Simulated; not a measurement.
**Single-point calculation, with input and output: La3Tl**

La3Tl (4 atoms in the cell), computed with DFT PBE, scalar-relativistic, plane waves, PAW, no spin polarisation.

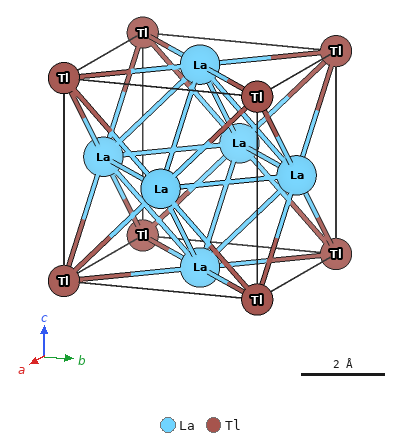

*The structure as given in the input (ball-and-stick view of the cell of the calculation, seen slightly off an axis). An atom can appear more than once, as a periodic image.*

**Input file**
```yaml
crystal:
  lattice:
    - [5.0768131582, 0.0, 0.0]
    - [0.0, 5.0768131582, 0.0]
    - [0.0, 0.0, 5.0768131582]
  atoms:
    - { symbol: La, position: [0.0, 0.5, 0.5] }
    - { symbol: La, position: [0.5, 0.5, 0.0] }
    - { symbol: La, position: [0.5, 0.0, 0.5] }
    - { symbol: Tl, position: [0.0, 0.0, 0.0] }
basis:
  ecutwfc: 420
  ecutrho_ratio: 4
kpoints:
  mp_grid: { grid: [8, 8, 8] }
hamiltonian:
  xc: pbe
scf:
  occupations: { method: gaussian, width: 0.05 }
output:
  forces: true
  stress: true
  eigenvalues: true
```

Machine: 2 threads of AMD EPYC (Zen 5), 16 GiB of memory available, shared host.

Command:
```bash
dft run input.yaml --threads 2 --pin off --max-ram 2662MiB --backend cpu --events-out ev --progress --plain --runs-dir out
```

**Output**
```
Engine: dft, x86_64-unknown-linux-gnu
Pseudopotentials: kind: paw
Pseudopotential: La, paw, valence charge 11, recommended cutoff 420 eV (normal), La.paw
Pseudopotential: Tl, paw, valence charge 13, recommended cutoff 420 eV (normal), Tl.paw
Functional definition: PBE
  parameter kappa = 0.804
  parameter beta = 0.06672455060314922
  exchange = pbe_x(kappa = kappa, mu = beta*pi^2/3)
  correlation = pbe_c(beta = beta)
Crystal: 4 atoms, lattice volume = 130.850 Å³
Basis set: ecut = 420 eV, 2517 PW (Γ), exchange–correlation on 72×72×72 points (8 copies of the dense FFT grid, shifted against one another)
Bands: 28, of which v1, the nominal top of the filled ones, is band 23 counted from 1 (22 counted from 0)
Symmetry: 48 space group operations
Space group: Pm-3m (ITA 221), of the structure as read, at distance tolerance 5.1e-5 Å
k-points: 35 of 512
Non-local potential: La, projectors of the file, l = 0: 3, l = 1: 2, l = 2: 2, l = 3: 3
Non-local potential: Tl, projectors of the file, l = 0: 2, l = 1: 2, l = 2: 2, l = 3: 1
PAW form: soft (Blöchl's): semilocal exchange-correlation on the pseudo side does not see the compensation charge
PAW one-centre angular grid: La, 590 points (default); XC on 64 Gauss nodes
PAW one-centre angular grid: Tl, 590 points (default); XC on 64 Gauss nodes
Initial density: superposition of atomic densities (neutral atoms: chi_scale 0, normalization atom), corrected by the library's trained network
Initial wavefunctions: pseudopotential atomic-orbital guess
Functional: x = pbe(κ = 0.804, μ = 0.2195149727645171), c = pbe(β = 0.06672455060314922)
SCF iter   1: F=—  HF=-30195.411185 eV  |F-HF|=—  |Δ(HF+E_count)|=         —  Δρ=3.87e-3  dr2=4.92e-2  ethr=1.77e-3  ⟨swp⟩=5.5  Hψ=4456  notcnv=0
preconditioner: auto → Kerker (q_TF=auto, 2.292 Å⁻¹)  [metal: Δε(μ)=0.015 eV  Ē_g=11.496 eV  σ=0.050 eV  W_gap=0.17  n_scr=26 (ndim 8)  ℏωp=20.5 eV  f_vac=0.000  D(μ)=7.21/eV (n_scr^D=80)]
SCF iter   2: F=—  HF=-30195.403177 eV  |F-HF|=—  |Δ(HF+E_count)|=   8.01e-3  Δρ=2.53e-3  dr2=2.23e-2  ethr=1.07e-4  ⟨swp⟩=1.5  Hψ=1313  notcnv=0
SCF iter   3: F=—  HF=-30195.398388 eV  |F-HF|=—  |Δ(HF+E_count)|=   4.79e-3  Δρ=5.05e-4  dr2=3.09e-4  ethr=4.85e-5  ⟨swp⟩=2.3  Hψ=1496  notcnv=0  defer=1
SCF iter   4: F=—  HF=-30195.398369 eV  |F-HF|=—  |Δ(HF+E_count)|=   1.98e-5  Δρ=1.18e-4  dr2=2.30e-5  ethr=6.72e-7  ⟨swp⟩=2.1  Hψ=1603  notcnv=0  defer=1
SCF iter   5: F=—  HF=-30195.398457 eV  |F-HF|=—  |Δ(HF+E_count)|=   8.82e-5  Δρ=3.51e-5  dr2=1.40e-6  ethr=5.00e-8  ⟨swp⟩=2.8  Hψ=1798  notcnv=0  defer=3
SCF iter   6: F=-30195.398457 eV  HF=-30195.398457 eV  |F-HF|=2.16e-9  |Δ(HF+E_count)|=   2.61e-7  Δρ=5.63e-6  dr2=2.69e-8  ethr=2.17e-10  ⟨swp⟩=7.6  Hψ=5281  notcnv=0
SCF 1 converged in 6 iterations: F = -30195.398457 eV  dr2 = 2.69e-8
  greatest PAW one-centre occupation: 0.973 electrons in one spin orbital (limit 2), on the La atom at site 2 (counted from 0), in its partial waves of l = 0
SCF converged after 6 iterations
Free energy (F): -30195.398457 eV
Harris-Foulkes:  -30195.398457 eV  (|F-HF|=2.16e-9)
Internal energy: -30195.389769 eV  (E = F + TS)
E sigma→0 (E₀):  -30195.394113 eV
Entropy (-TS):   -0.008688 eV (-2.172 meV/atom)
Fermi energy:    11.741660 eV
--- Per-component energies (eV) ---
  E_band       = -83.772411
  E_kinetic    = 916.353967
  E_local      = -1849.417368  (includes V_loc(G=0)·N_el)
  E_nonlocal   = 600.311332
  E_hartree    = 650.006718
  E_xc         = -649.137561
  E_vxc        = -585.957335  (∫ρ·V_xc dr)
  E_paw        = -26414.277195  (= ΣΔE_a)
  E_vpaw       = -465.074392  (= ΣTr[D̂ρ^β])
  E_aug_tail   = 0.000033  (compensation charges beyond the density's cutoff)
  E_ewald      = -3449.229695
  E_smearing   = -0.008688  (= −TS)
  E_closure    = -0.000000  (closes the sum)
  Σ components = -30195.398457   (vs F -30195.398457, Δ=0.00e0)
--- Forces (eV/Å), atoms counted from 1 ---
  atom   1  La     0.00000000    -0.00000000    -0.00000000
  atom   2  La     0.00000000     0.00000000    -0.00000000
  atom   3  La     0.00000000    -0.00000000    -0.00000000
  atom   4  Tl    -0.00000000     0.00000000     0.00000000
  max |Σ_I F_I| component: 8.61e-30 eV/Å
--- Stress (GPa, compression-positive) ---
        0.112809       0.000000       0.000000
        0.000000       0.112809       0.000000
        0.000000       0.000000       0.112809
  P = ⅓ Tr σ = 0.1128 GPa (1.128 kbar)
--- Band table (eV; the first three rows and the last of 35) ---
  k-point 0: bands = ["-21.1573", "-20.8430", "-20.8430", "-5.3974", "-5.3974", "-5.3974", "-4.5608", "-4.5608", "-4.5608", "-4.1149", "-4.1149", "-4.1149", "0.7745", "0.7745", "0.7745", "0.7835", "0.7835", "4.9297", "9.0953", "10.9300", "10.9300", "10.9300", "10.9669", "10.9669", "12.5468", "12.5468", "12.5468", "13.0985"]
  k-point 1: bands = ["-21.1469", "-20.8538", "-20.8428", "-5.3722", "-5.3722", "-5.3601", "-4.5736", "-4.5736", "-4.5694", "-4.1780", "-4.1366", "-4.1366", "0.7748", "0.7825", "0.7825", "0.7884", "0.7900", "5.0331", "9.2424", "10.7818", "10.9575", "10.9752", "10.9752", "11.1105", "12.3739", "12.4940", "12.4940", "13.0666"]
  k-point 2: bands = ["-21.1180", "-20.8838", "-20.8423", "-5.3037", "-5.3037", "-5.2502", "-4.6139", "-4.6139", "-4.5900", "-4.3490", "-4.1872", "-4.1872", "0.7757", "0.8002", "0.8020", "0.8020", "0.8054", "5.3068", "9.6302", "10.2084", "11.0292", "11.0403", "11.0403", "11.5145", "12.3811", "12.4807", "12.4807", "12.9794"]
  k-point 34: bands = ["-20.9456", "-20.9456", "-20.9456", "-5.8531", "-5.2977", "-5.2977", "-5.2977", "-4.1541", "-4.1541", "-4.1229", "-4.1229", "-4.1229", "0.7772", "0.7772", "0.7772", "0.8275", "0.8275", "5.3221", "10.6742", "10.6742", "10.6742", "12.0142", "12.0142", "12.0142", "12.9234", "13.0815", "13.0815", "13.0815"]
```

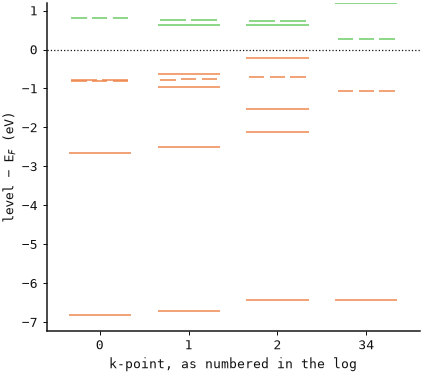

*Kohn–Sham levels near the Fermi level (dotted) at the few k-points that the log prints; levels within 0.02 eV of each other stand side by side.*

The system is metallic on the full mesh.

**Key numbers**

```csv
quantity,value
outcome,converged
space group (tolerance 0.01 Å),Pm-3m (221)
electrons treated,46
free energy,−30195.3985 eV
Fermi energy,11.742 eV
gap on the k-point mesh,none (metallic)
pressure,0.11 GPa
largest force (length of the vector),under 0.001 eV/Å
wall time,1.4 s (CPU time 2.7 s)
peak memory,0.53 GiB
```

**Notes**

Spin–orbit coupling is left out, which matters for Tl.
